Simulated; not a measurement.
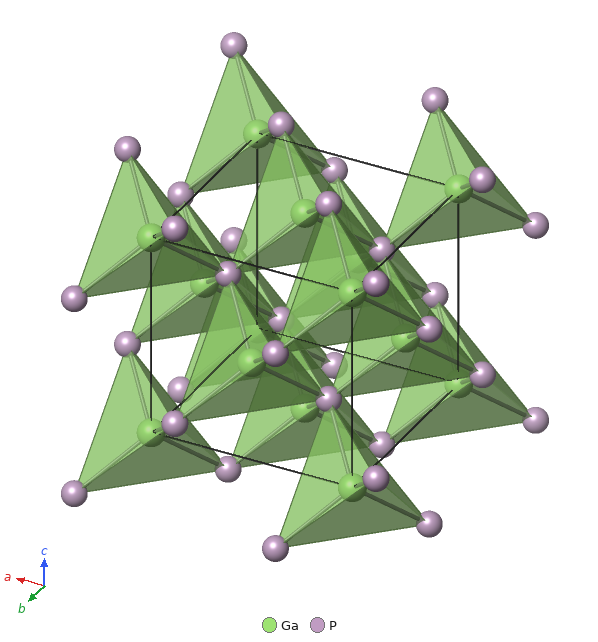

A polyhedral rendering, viewed from a general direction. The wireframe shows the conventional unit cell. Some atoms of the next cells are drawn as well.

GaP, space group F-43m (No. 216), a = 5.45 Å, b = 5.45 Å, c = 5.45 Å, α = 90.00°, β = 90.00°, γ = 90.00°.

Results below were computed with DFT, r2SCAN, plane waves, PAW; the settings were plane waves up to 500 eV, k-points about 0.33 Å⁻¹ apart, no spin polarisation.

> Predict the gap.

A semiconductor at this level, with a gap of 1.90 eV, indirect; the smallest direct gap is 2.36 eV.

> What value of the electronic dielectric constant results?

ε∞ averages 9.4.

Starting structure: a structure type filled with these elements by a generator (whether the compound takes this form wasn't checked). Earlier steps of the study may have refined or changed the cell and positions. The program was used for an electronic-structure calculation on it.

The run behind this (2 atoms in its input) needed 24 s (wall time) on 2 threads of AMD EPYC 7R13 (Zen 3), with a peak memory of 0.86 GiB. The host was shared, and the program was a development build.
